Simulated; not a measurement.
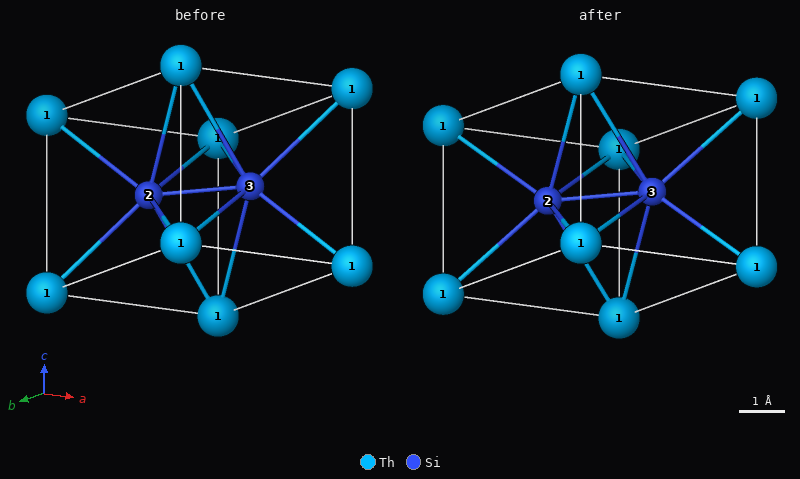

The structure of solid ThSi$_{2}$ (a generated structure, set up in P6/mmm) (coarse preliminary run) before (left) and after (right) a relaxation, at one scale.

Style: ball-and-stick. Shown: the cell of the calculation, from a free direction.

The calculation used an electronic-structure code, DFT PBE, scalar-relativistic, plane waves, PAW.

Input file:
```yaml
crystal:
  lattice:
    - [4.0905547829, 0.0, 0.0]
    - [-2.0452773915, 3.5425243576, 0.0]
    - [0.0, 0.0, 4.4290975366]
  atoms:
    - { symbol: Th, position: [0.0, 0.0, 0.0] }
    - { symbol: Si, position: [0.3333333333, 0.6666666667, 0.5] }
    - { symbol: Si, position: [0.6666666667, 0.3333333333, 0.5] }
basis:
  ecutwfc: 420
kpoints:
  mp_grid: { grid: [6, 6, 4] }
hamiltonian:
  xc: pbe
scf:
  occupations: { method: gaussian, width: 0.1 }
output:
  forces: true
  stress: true
  eigenvalues: true
relax:
  adjacent_minimum: "off"
  f_tol: 0.03
  max_steps: 40
  cell: { stress_tol: 0.3, fix: [volume] }
```

Run as
```bash
dft run input.yaml --threads 2 --pin off --max-ram 5632MiB --backend cpu --events-out ev --progress --plain --runs-dir out
```

> Describe what moved and what it gained.

After 3 accepted moves (4 points after the start) the energy has fallen by 20.4 meV per atom. All forces vanish by symmetry, so only the cell relaxes. The pressure goes from −4.68 to −4.90 GPa. The SCF was repeated once at an unchanged geometry on a basis and grid sized afresh for the cell, which shifted the energy by less than 0.05 meV per atom at most. No atom moves by more than 0.005 Å relative to the cell. The drawn cell changes at constant volume: a = b 4.091 → 4.199 Å (+2.6 %), c 4.429 → 4.204 Å (−5.1 %). Near-neighbour distances that change, for instance: Si2–Si3 2.362 → 2.424 Å, Th1–Si2 3.238 → 3.209 Å. The space group stays P6/mmm (No. 191).

The PBE fixed-volume relaxation behind this (3 atoms in its input) needed 4.8 s (wall time) on 2 threads of Arm Neoverse V1, with a peak memory of 0.34 GiB. The host was shared, and the program was a development build.
